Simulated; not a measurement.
# Electron bands of 1T-PbF₂ monolayer

1T-PbF₂ monolayer, with a = 3.966 Å in the plane. The plot shows bands computed with PBE (a plane-wave cutoff of 420 eV and 18 × 18 × 1 k-points). Zero is the top of the valence band.

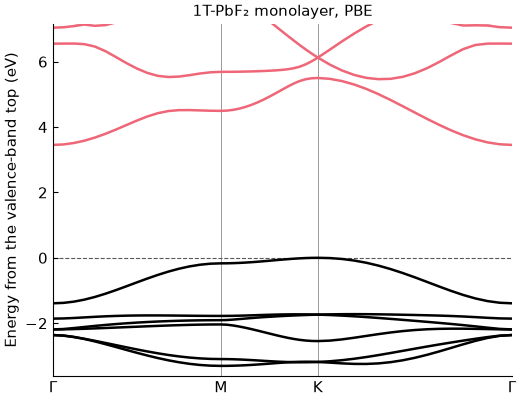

On the lines shown, the highest filled state is at K, the lowest empty one at Γ. That makes an indirect gap of 3.45 eV. Vertical transitions start at 4.67 eV, at M. The uppermost valence band stands alone and spans 1.4 eV. A gap of 0.3 eV parts them from the next set. Gaps from PBE tend to fall short of measured ones, often by a third or more. Spin–orbit coupling is left out.

| point | highest filled (eV) | lowest empty (eV) | difference (eV) |
| --- | --- | --- | --- |
| Γ | −1.39 | 3.45 | 4.85 |
| M | −0.17 | 4.50 | 4.67 |
| K | 0.00 | 5.50 | 5.50 |

Run time: 20 s on 2 threads of Arm Neoverse V2, shared host (SCF, bands and DOS, PBE-D3(BJ), PbF2, 3 atoms, k-mesh 18×18×1, cutoff 420 eV).
